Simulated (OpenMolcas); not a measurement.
# A workflow on CH2NOSn (SMILES O=C=[N][SnH2])

Aim: a series of 9 runs (ROHF/ANO-R1, CASSCF(5,6)/ANO-R1, CASPT2[IPEA 0](5,6)/ANO-R1, MC-PDFT[trevPBE](5,6)/ANO-R1, MC-PDFT[tOreLYP](5,6)/ANO-R1, RASSCF(5,6)/ANO-R1, SC-NEVPT2(5,6)/ANO-R1) of CH2NOSn. 

The calculation is run with OpenMolcas 26.06.

## (1) The molecule

CH2NOSn: 6 atoms, total charge 0, spin state doublet. As SMILES, `O=C=[N][SnH2]`. The coordinates come from a PBE0-D4/def2-TZVP relaxation.

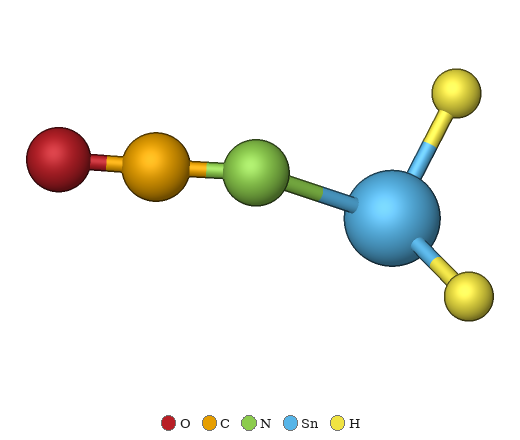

Viewed from a chosen angle; oxygen red, carbon amber, nitrogen green, tin blue, hydrogen yellow.

## (2) The energy at ROHF/ANO-R1 (sfX2C, RICD fitting) (run 1)

step1.input

```
&GATEWAY
COORD
6
bohr
O      2.96743693    -4.02473870     2.31944985
C      2.02087312    -2.27012799     1.36948452
N      1.15008732    -0.41063749     0.40761393
Sn    -2.01917236     0.99475183    -1.22756609
H     -0.89686402     2.45494321    -3.90625287
H     -3.14280352     3.13505564     0.94977635
BASIS=ANO-R1
GROUP=NoSym
RICD
&SEWARD
&SCF
UHF
SPIN=2
PRORBITALS=1 1
&RASSCF
FILEORB=$Project.UnaOrb
SPIN=2
NACTEL=1 0 0
INACTIVE=36
RAS2=1
OUTORBITALS=Canonical
ORBLISTING=Few
```

Launch:

```console
$ export MOLCAS_MEM=1860
$ pymolcas step1.input > step1.log
```

Log, shortened:

```text
--- Start Module: gateway ---
[...]
--- Stop Module: gateway /rc=_RC_ALL_IS_WELL_ ---
[...]
      Basis functions           95
[...]
--- Start Module: scf ---
[...]
       Convergence after  18 Iterations
[...]
::    Total SCF energy                              -6342.3070639273
[...]
      Total spin, S                                     0.5019643544
[...]
--- Stop Module: scf /rc=_RC_ALL_IS_WELL_ ---
[...]
--- Start Module: rasscf ---
[...]
      Number of active orbitals                  1
[...]
      Spin quantum number                      0.5
[...]
      Active orbitals                            1
[...]
      Number of CSFs                             1
[...]
      Number of root(s) required                 1
[...]
      Convergence after  8 iterations
[...]
      printout of CI-coefficients larger than  0.05 for root  1
      energy=   -6342.305560
      conf/sym  1     Coeff  Weight
             1  u   1.00000 1.00000
      Natural orbitals and occupation numbers for root  1
      sym 1:   1.000000
      ************************************************************************************************************************
      *                                                    Final results                                                     *
[...]
::    RASSCF root number  1 Total energy:  -6342.30556050
[...]
      Total electronic charge=   73.000000
      Total            charge=   -0.000000
[...]
      Dipole Moment (debye):
      Origin of the operator (angstrom)=   -0.5112    0.0889   -0.2935
                   X= -3.2735E+00               Y=  1.3831E+00               Z= -1.8199E+00           Total=  3.9925E+00
      Quadrupole Moment (debye*angstrom):
[...]
--- Stop Module: rasscf /rc=_RC_ALL_IS_WELL_ ---
[...]
```

Wall time 17 s (1 thread of Intel Xeon 6975P-C (Granite Rapids), shared host); peak memory 0.27 GiB.

## (3) The vertical excitations at CASSCF(5,6)/ANO-R1 (sfX2C, RICD fitting, 4 states averaged) (run 2)

step2.input

```
* CH2NOSn CASSCF
>>> EXPORT MOLCAS_PRINT=2

&GATEWAY
 Coord
 6
 bohr
 O      2.96743693    -4.02473870     2.31944985
 C      2.02087312    -2.27012799     1.36948452
 N      1.15008732    -0.41063749     0.40761393
 Sn    -2.01917236     0.99475183    -1.22756609
 H     -0.89686402     2.45494321    -3.90625287
 H     -3.14280352     3.13505564     0.94977635
 Basis=ANO-R1
 Group=NoSym
 RICD

&SEWARD

&RASSCF
 FileOrb=$CurrDir/step1.RasOrb
 Spin=2
 Nactel=5 0 0
 Inactive=34
 Ras2=6
 CIRoot=4 4 1
 OrbListing=Few
 OrbAppear=Compact
```

Launch:

```console
$ export MOLCAS_MEM=1860
$ pymolcas step2.input > step2.log
```

Log:

```text
--- Start Module: gateway ---

                                              &GATEWAY

                       available to each process: 1.9 GB of memory, 1 thread

++    Symmetry information:
      ---------------------

                    Character Table for C1

                             E
                    a        1  x, y, xy, Rz, z, xz, Ry, yz, Rx, I
--

++    Basis set information:
      ----------------------

      Basis set label: O.ANO-R...3S2P1D.

      Electronic valence basis set:
      ------------------
      Associated Effective Charge   8.000000 au
      Associated Actual Charge      8.000000 au
      Nuclear Model: Finite nucleus - Gaussian distribution
        Gaussian exponent, Xi/bohr**(-2):  5.86314E+08

      Shell  nPrim  nBasis  Cartesian Spherical Contaminant
         s      13       3        X
         p       8       2        X
         d       4       1                 X

      Basis set label: C.ANO-R...3S2P1D.

      Electronic valence basis set:
      ------------------
      Associated Effective Charge   6.000000 au
      Associated Actual Charge      6.000000 au
      Nuclear Model: Finite nucleus - Gaussian distribution
        Gaussian exponent, Xi/bohr**(-2):  6.80775E+08

      Shell  nPrim  nBasis  Cartesian Spherical Contaminant
         s      12       3        X
         p       7       2        X
         d       3       1                 X

      Basis set label: N.ANO-R...3S2P1D.

      Electronic valence basis set:
      ------------------
      Associated Effective Charge   7.000000 au
      Associated Actual Charge      7.000000 au
      Nuclear Model: Finite nucleus - Gaussian distribution
        Gaussian exponent, Xi/bohr**(-2):  6.28656E+08

      Shell  nPrim  nBasis  Cartesian Spherical Contaminant
         s      13       3        X
         p       8       2        X
         d       4       1                 X

      Basis set label: SN.ANO-R...6S5P3D1F.

      Electronic valence basis set:
      ------------------
      Associated Effective Charge  50.000000 au
      Associated Actual Charge     50.000000 au
      Nuclear Model: Finite nucleus - Gaussian distribution
        Gaussian exponent, Xi/bohr**(-2):  1.90677E+08

      Shell  nPrim  nBasis  Cartesian Spherical Contaminant
         s      23       6        X
         p      18       5        X
         d      12       3                 X
         f       6       1                 X

      Basis set label: H.ANO-R...2S1P.

      Electronic valence basis set:
      ------------------
      Associated Effective Charge   1.000000 au
      Associated Actual Charge      1.000000 au
      Nuclear Model: Finite nucleus - Gaussian distribution
        Gaussian exponent, Xi/bohr**(-2):  2.12482E+09

      Shell  nPrim  nBasis  Cartesian Spherical Contaminant
         s       7       2        X
         p       4       1        X
--

++    Molecular structure info:
      -------------------------

                    ************************************************
                    **** Cartesian Coordinates / bohr, angstrom ****
                    ************************************************

     Center  Label                x              y              z                     x              y              z
        1      O1               2.967437      -4.024739       2.319450              1.570300      -2.129800       1.227400
        2      C2               2.020873      -2.270128       1.369485              1.069400      -1.201300       0.724700
        3      N3               1.150087      -0.410637       0.407614              0.608600      -0.217300       0.215700
        4      SN4             -2.019172       0.994752      -1.227566             -1.068500       0.526400      -0.649600
        5      H5              -0.896864       2.454943      -3.906253             -0.474600       1.299100      -2.067100
        6      H6              -3.142804       3.135056       0.949776             -1.663100       1.659000       0.502600

                    ***************************************
                    *    InterNuclear Distances / bohr    *
                    ***************************************

               1 O1            2 C2            3 N3            4 SN4           5 H5            6 H6
    1 O1       0.000000
    2 C2       2.208410        0.000000
    3 N3       4.474327        2.267414        0.000000
    4 SN4      7.914725        5.807416        3.833163        0.000000
    5 H5       9.781537        7.659823        5.568753        3.250707        0.000000
    6 H6       9.511766        7.487037        5.594175        3.253347        5.393312        0.000000

                    *******************************************
                    *    InterNuclear Distances / angstrom    *
                    *******************************************

               1 O1            2 C2            3 N3            4 SN4           5 H5            6 H6
    1 O1       0.000000
    2 C2       1.168640        0.000000
    3 N3       2.367712        1.199864        0.000000
    4 SN4      4.188292        3.073152        2.028423        0.000000
    5 H5       5.176167        4.053404        2.946857        1.720200        0.000000
    6 H6       5.033410        3.961969        2.960310        1.721597        2.854018        0.000000

                    **************************************
                    *    Valence Bond Angles / degree    *
                    **************************************
                          Atom centers                 Phi
                      1 O1       2 C2       3 N3       177.04
--

[... 59 lines left out ...]
      Nuclear repulsion energy =  282.96684843
[... 39 lines left out ...]
      weights                                0.250 0.250 0.250 0.250
[... 27 lines left out ...]
                                         RASSCF iterations: Energy and convergence statistics
[... 10 lines left out ...]
      Convergence after 35 iterations
[... 7 lines left out ...]
      Note: transformation to natural orbitals
[... 2 lines left out ...]
      printout of CI-coefficients larger than  0.05 for root  1
      energy=   -6342.341578
      conf/sym  111111     Coeff  Weight
[... 8 lines left out ...]
      printout of CI-coefficients larger than  0.05 for root  2
      energy=   -6342.187607
      conf/sym  111111     Coeff  Weight
[... 8 lines left out ...]
      printout of CI-coefficients larger than  0.05 for root  3
      energy=   -6342.170576
      conf/sym  111111     Coeff  Weight
[... 6 lines left out ...]
      printout of CI-coefficients larger than  0.05 for root  4
      energy=   -6342.151380
      conf/sym  111111     Coeff  Weight
[... 6 lines left out ...]
      Natural orbitals and occupation numbers for root  1
[... 2 lines left out ...]
      Natural orbitals and occupation numbers for root  2
[... 2 lines left out ...]
      Natural orbitals and occupation numbers for root  3
[... 2 lines left out ...]
      Natural orbitals and occupation numbers for root  4
[... 3 lines left out ...]
      *                                                    Final results                                                     *
[... 2 lines left out ...]
++    Final optimization conditions:
[... 3 lines left out ...]
      RASSCF energy for state  4                  -6342.15138003
[... 9 lines left out ...]
      Final state energy(ies):
[... 2 lines left out ...]
::    RASSCF root number  1 Total energy:  -6342.34157791
::    RASSCF root number  2 Total energy:  -6342.18760746
::    RASSCF root number  3 Total energy:  -6342.17057580
::    RASSCF root number  4 Total energy:  -6342.15138003
[... 48 lines left out ...]
      Von Neumann Entropy (Root   1) =  0.76859
[... 30 lines left out ...]
      Dipole Moment (debye):
[... 89 lines left out ...]
      Von Neumann Entropy (Root   2) =  0.75278
[... 30 lines left out ...]
      Dipole Moment (debye):
[... 89 lines left out ...]
      Von Neumann Entropy (Root   3) =  1.12817
[... 30 lines left out ...]
      Dipole Moment (debye):
[... 69 lines left out ...]
      NBO located      0.999 non-bonded electrons on atom SN4
      NBO located      0.999 non-bonded electrons on atom SN4
      NBO located      1.000 non-bonded electrons on atom SN4
      NBO located      1.000 non-bonded electrons on atom SN4
      NBO located      1.000 non-bonded electrons on atom SN4
      NBO located      1.000 non-bonded electrons on atom SN4
      NBO located      1.000 non-bonded electrons on atom SN4
      NBO located      1.000 non-bonded electrons on atom SN4
      NBO located      1.000 non-bonded electrons on atom SN4
      NBO located      1.000 non-bonded electrons on atom SN4
      NBO located      1.000 non-bonded electrons on atom SN4
      NBO located      1.000 non-bonded electrons on atom SN4
      NBO located      1.000 non-bonded electrons on atom SN4
      NBO located      1.000 non-bonded electrons on atom SN4
      NBO located      1.000 non-bonded electrons on atom SN4
      The remaining   10.683 electrons are to be considered as diffuse
--

--

      Von Neumann Entropy (Root   4) =  1.30490

      Mulliken population analysis for root number:  4
      -----------------------------------------------

++    Molecular charges:
      ------------------

      Mulliken charges per centre and basis function type
      ---------------------------------------------------

                O1      C2      N3      SN4     H5      H6
      1s       2.0003  2.0002  2.0008  2.0000  1.0759  1.0714
      2s       1.7238  0.7961  1.5307  2.0000  0.0646  0.0645
      2px      1.5231  0.7489  1.2349  2.0000  0.0059  0.0054
[... 42 lines of this table left out ...]
      N-E     -0.3300  0.4873 -0.4950  0.6634 -0.1648 -0.1609

      Total electronic charge=   73.000000

      Total            charge=   -0.000000
--

      Expectation values of various properties for root number:  4
      -----------------------------------------------------------

++    Molecular properties:
      ---------------------

      Charge (e):
                      =   -0.0000
      Dipole Moment (debye):
      Origin of the operator (angstrom)=   -0.5112    0.0889   -0.2935
                   X= -2.4226E+00               Y=  3.7708E-01               Z= -1.3380E+00           Total=  2.7931E+00
      Quadrupole Moment (debye*angstrom):
      Origin of the operator (angstrom)=   -0.5112    0.0889   -0.2935
                  XX= -4.9121E+01              XY=  7.1101E+00              XZ= -3.1424E+00              YY= -4.9700E+01
                  YZ=  4.6250E+00              ZZ= -4.7719E+01
      In traceless form (debye*angstrom)
                  XX= -4.1155E-01              XY=  1.0665E+01              XZ= -4.7136E+00              YY= -1.2801E+00
                  YZ=  6.9375E+00              ZZ=  1.6917E+00
--

      Mulliken spin population analysis for root number:  4
      ---------------------------------------------------

++    Molecular charges:
      ------------------

      Mulliken spin population per centre and basis function type
      ---------------------------------------------------

                O1      C2      N3      SN4     H5      H6
      1s      -0.0000  0.0000  0.0000  0.0000  0.0083  0.0050
      2s       0.0002 -0.0235  0.0140  0.0000 -0.0032 -0.0026
      2px      0.0153  0.0286  0.0813  0.0000  0.0032  0.0032
[... 40 lines of this table left out ...]
      Total    0.0153 -0.0228  0.1229  0.8677  0.0094  0.0075

      Total electronic spin=    1.000000
--

      LoProp population analysis for root number:  4
      -----------------------------------------------

++    LoProp analysis:
      ----------------

++    Static properties:
      ------------------

      LoProp Charges per center

                   O1       C2       N3       SN4      H5       H6
      Nuclear      8.0000   6.0000   7.0000  50.0000   1.0000   1.0000
      Electronic  -8.3175  -5.6420  -7.4429 -49.3783  -1.1114  -1.1080

      Total       -0.3175   0.3580  -0.4429   0.6217  -0.1114  -0.1080
--

      Natural Bond Order analysis for root number:  4

++    Natural Bond Order analysis
      ---------------------------
      Based on LoProp computed density
      -------------------------------------------------------------------------------------
      Atom A       Atom B       Bond Order
      -------------------------------------------------------------------------------------
      NBO located      0.999 non-bonded electrons on atom O1
      NBO located      0.927 non-bonded electrons on atom O1
      NBO located      0.958 non-bonded electrons on atom O1
      NBO located      0.987 non-bonded electrons on atom C2
      NBO located      0.998 non-bonded electrons on atom N3
      NBO located      0.995 non-bonded electrons on atom SN4
      NBO located      0.996 non-bonded electrons on atom SN4
      NBO located      0.996 non-bonded electrons on atom SN4
      NBO located      0.996 non-bonded electrons on atom SN4
      NBO located      0.997 non-bonded electrons on atom SN4
      NBO located      0.997 non-bonded electrons on atom SN4
      NBO located      1.002 non-bonded electrons on atom SN4
      NBO located      1.001 non-bonded electrons on atom SN4
      NBO located      0.999 non-bonded electrons on atom SN4
      NBO located      1.000 non-bonded electrons on atom SN4
      NBO located      1.000 non-bonded electrons on atom SN4
      NBO located      1.000 non-bonded electrons on atom SN4
      NBO located      1.000 non-bonded electrons on atom SN4
      NBO located      1.000 non-bonded electrons on atom SN4
      NBO located      1.000 non-bonded electrons on atom SN4
      NBO located      1.000 non-bonded electrons on atom SN4
      NBO located      1.000 non-bonded electrons on atom SN4
      NBO located      1.000 non-bonded electrons on atom SN4
      NBO located      1.000 non-bonded electrons on atom SN4
      NBO located      1.000 non-bonded electrons on atom SN4
      NBO located      1.000 non-bonded electrons on atom SN4
      NBO located      1.000 non-bonded electrons on atom SN4
      NBO located      1.000 non-bonded electrons on atom SN4
      The remaining   10.235 electrons are to be considered as diffuse
--

--

      Average orbitals are written to the RASORB file
      Natural orbitals for root   1 are written to the RASORB.1 file
      Natural orbitals for root   2 are written to the RASORB.2 file
      Natural orbitals for root   3 are written to the RASORB.3 file
      Natural orbitals for root   4 are written to the RASORB.4 file
      Spin density orbitals for root   1 are written to the SPDORB.1 file
      Spin density orbitals for root   2 are written to the SPDORB.2 file
      Spin density orbitals for root   3 are written to the SPDORB.3 file
      Spin density orbitals for root   4 are written to the SPDORB.4 file

--- Stop Module: rasscf /rc=_RC_ALL_IS_WELL_ ---
           step2.RasOrb.2 step2.RasOrb.3 step2.RasOrb.4 step2.rasscf.h5 step2.SpdOrb.1 step2.SpdOrb.2 step2.SpdOrb.3 step2.SpdOrb.4 xmldump
--- Module rasscf spent 10 seconds ---

.##################.
.# Happy landing! #.
.##################.

    Timing: Wall=19.79 User=18.34 System=1.42
```

Run time: 20 s. Hardware: 1 thread of Intel Xeon 6975P-C (Granite Rapids), shared host; peak memory 0.26 GiB.

The roots found:

```tsv
excited state	energy (eV)
1	4.190
2	4.653
3	5.176
```

Runs 3 to 8 aren't shown in full; the table further down has their settings and results.

## (4) The vertical excitations at CASPT2[IPEA 0](5,6)/ANO-R1 (sfX2C, RICD fitting, ipea shift 0 Eh, pt2 variant XDW, real shift 0.2 Eh, 4 states averaged) (run 9)

step9.inp

```
&GATEWAY
  Coord
  6
  bohr
  O      2.96743693    -4.02473870     2.31944985
  C      2.02087312    -2.27012799     1.36948452
  N      1.15008732    -0.41063749     0.40761393
  Sn    -2.01917236     0.99475183    -1.22756609
  H     -0.89686402     2.45494321    -3.90625287
  H     -3.14280352     3.13505564     0.94977635
  Basis=ANO-R1
  Group=NoSym
  RICD

&SEWARD

&RASSCF
  FileOrb=$CurrDir/step2.RasOrb
  Spin=2
  Nactel=5 0 0
  Inactive=34
  Ras2=6
  CIRoot=4 4 1
  OrbListing=Few
  OrbAppear=Compact

&CASPT2
  XMultistate=all
  DWMS=10
  DWType=2
  IPEA=0
  Shift=0.2

&RASSI
  NrOfJobIphs=1 all
  IphNames
  JOBMIX
  EJob
```

Launch:

```console
$ export MOLCAS_MEM=1860
$ pymolcas step9.inp > step9.log
```

Log, shortened:

```text
--- Start Module: gateway ---
[...]
      Basis functions           95
[...]
      Number of active orbitals                  6
[...]
      Spin quantum number                      0.5
[...]
      Active orbitals                            6
[...]
      Number of CSFs                           210
[...]
      Number of root(s) required                 4
[...]
      Convergence after  5 iterations
[...]
      printout of CI-coefficients larger than  0.05 for root  1
      energy=   -6342.341579
      conf/sym  111111     Coeff  Weight
             1  22u000   0.95855 0.91882
             3  u22000   0.11872 0.01409
             5  2200u0   0.15426 0.02380
            57  20u002   0.09624 0.00926
            64  uduu0d  -0.06551 0.00429
            67  02u200   0.08043 0.00647
[...]
      Natural orbitals and occupation numbers for root  1
      sym 1:   1.964993   1.962448   0.998995   0.034564   0.001486   0.037515
      Natural orbitals and occupation numbers for root  2
      sym 1:   1.959404   0.989096   1.984684   0.038869   0.015665   0.012282
      Natural orbitals and occupation numbers for root  3
      sym 1:   1.092975   1.961634   1.739806   0.018245   0.149819   0.037521
      Natural orbitals and occupation numbers for root  4
      sym 1:   1.800645   1.961369   0.303157   0.032443   0.864285   0.038100
      ************************************************************************************************************************
      *                                                    Final results                                                     *
[...]
::    RASSCF root number  1 Total energy:  -6342.34157876
::    RASSCF root number  2 Total energy:  -6342.18760809
[...]
--- Start Module: caspt2 ---
[...]
::    RASSI State    1     Total energy:   -6343.19245892430263
::    RASSI State    2     Total energy:   -6343.05675761236307
::    RASSI State    3     Total energy:   -6343.03793319440774
::    RASSI State    4     Total energy:   -6343.01183063170902
[...]
  SPIN-FREE ENERGIES:
  (Shifted by EMIN (a.u.) =      -6343.1924589243)
 SF State       Relative EMIN(au)   Rel lowest level(eV)    D:o, cm**(-1)
     1             0.0000000000        0.0000000000              0.0000
     2             0.1357013119        3.6926208133          29782.9954
     3             0.1545257299        4.2048593211          33914.4776
     4             0.1806282926        4.9151462367          39643.3279
[...]
```

Run time: 22 s. Hardware: 1 thread of Intel Xeon 6975P-C (Granite Rapids), shared host; peak memory 0.27 GiB.

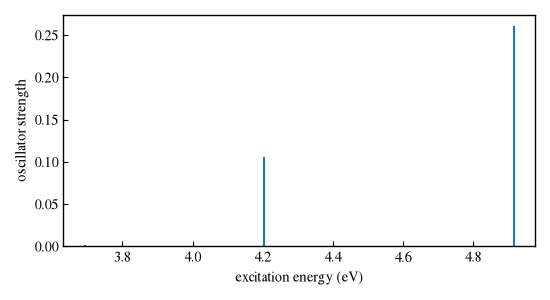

Vertical excitations as sticks.

The roots found:

```tsv
excited state	energy (eV)	strength
1	3.693	0.0019
2	4.205	0.1053
3	4.915	0.2607
```

(Part 1 of 2 ends here.)
